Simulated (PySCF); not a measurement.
Core-level calculation of CH6GeN2O

- system: CH6GeN2O, SMILES [NH2][GeH2][NH]C=O
- method: delta-SCF UKS SCAN, pcX-2 on the ionised atom, pcseg-1 elsewhere, non-relativistic (PySCF 2.14.0)

It belongs to a series of runs on one base structure; here: no relativity. Figures and captions count atoms from 1; the log counts them from 0 in places.

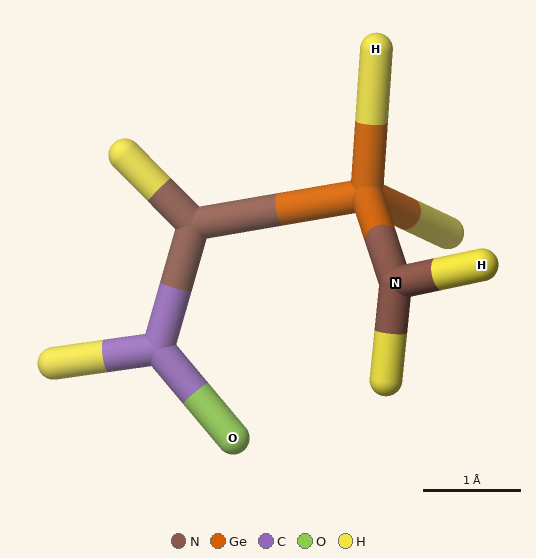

Fig. 1: The structure (stick view, seen at a tilt). Sticks mark near contacts.

**Input**
```
{"job": {"kind": "xps", "x2c": false}, "charge": 0, "multiplicity": 1}
N     -1.630597     0.711597     0.559254
Ge    -0.697997    -0.815215     0.211567
N      1.070068    -0.468930     0.717786
C      1.674582     0.578668     0.116576
O      1.131991     1.257185    -0.733705
H     -1.302437     1.481684    -0.021003
H     -2.639782     0.627799     0.469881
H     -1.187397    -1.926317     1.155513
H     -0.660234    -1.298128    -1.250479
H      1.561789    -0.952009     1.460514
H      2.718679     0.776974     0.459209
```

The first line tells a small driver script what to run in PySCF; the rest is the geometry in Å.

Machine: 1 CPU thread, shared host.

Run as:
```bash
OMP_NUM_THREADS=1 python <driver script> task.json out
```

**What the program printed**
```
ground state, core basis on atom 0 (N), 144 functions
  cycle   1  E = -2302.93534547  |g| = 8.82e-01
  cycle   2  E = -2302.01516183  |g| = 2.18e+00
  cycle   3  E = -2303.05963534  |g| = 4.01e-01
  cycle   4  E = -2303.09086521  |g| = 1.57e-01
  cycle   5  E = -2303.09609698  |g| = 2.95e-02
  cycle   6  E = -2303.09631173  |g| = 1.13e-02
  cycle   7  E = -2303.09633198  |g| = 4.17e-03
  cycle   8  E = -2303.09633778  |g| = 1.42e-03
  cycle   9  E = -2303.09633532  |g| = 2.55e-04
  E(ground) = -2303.23739954 Eh
hole in N 1s of atom 0
  cycle   1  E = -2287.53419169  |g| = 1.85e+00
[... 52 cycles left out ...]
  cycle   2  E = -2281.92143345  |g| = 2.27e+00
  cycle   3  E = -2283.18642200  |g| = 6.59e-01
  cycle   4  E = -2283.17832304  |g| = 6.36e-01
  cycle   5  E = -2283.37538132  |g| = 7.73e-02
  cycle   6  E = -2283.37660630  |g| = 5.84e-02
  cycle   7  E = -2283.37818320  |g| = 8.29e-03
  cycle   8  E = -2283.37821575  |g| = 3.32e-03
  cycle   9  E = -2283.37822168  |g| = 1.35e-03
  cycle  10  E = -2283.37822356  |g| = 6.24e-04
  cycle  11  E = -2283.37822743  |g| = 3.48e-04
  E(ion) = -2283.52017712 Eh   <S^2> = 0.7651   hole on atom = 1.000   binding energy = 536.813 eV
```

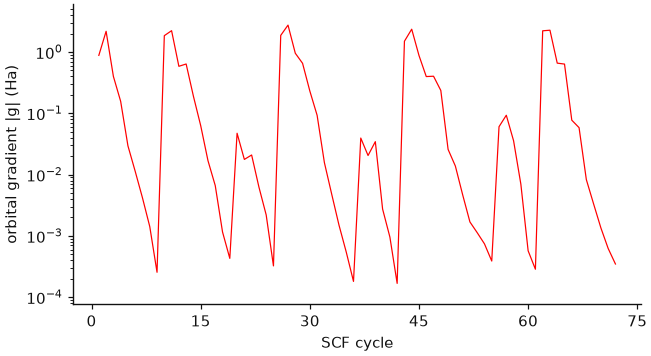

Fig. 2: Convergence of the self-consistent field: orbital gradient |g| against the SCF cycle. All cycles printed in the log are drawn one after another.

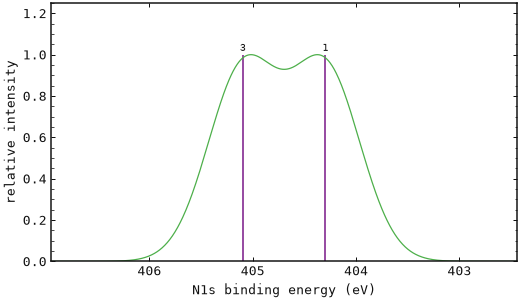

Fig. 3: N1s binding energies by ΔSCF of the atoms computed, labelled by atom number, with a Gaussian envelope of 0.8 eV full width. They run from 404.30 eV (atom 1) to 405.10 eV (atom 3).

**Results in brief**

| quantity | value |
| --- | --- |
| outcome | converged |
| wall time | 19 s |
| peak memory | 0.56 GiB |

Hardware used: one thread of Arm Neoverse V2. The machine was shared with other jobs.
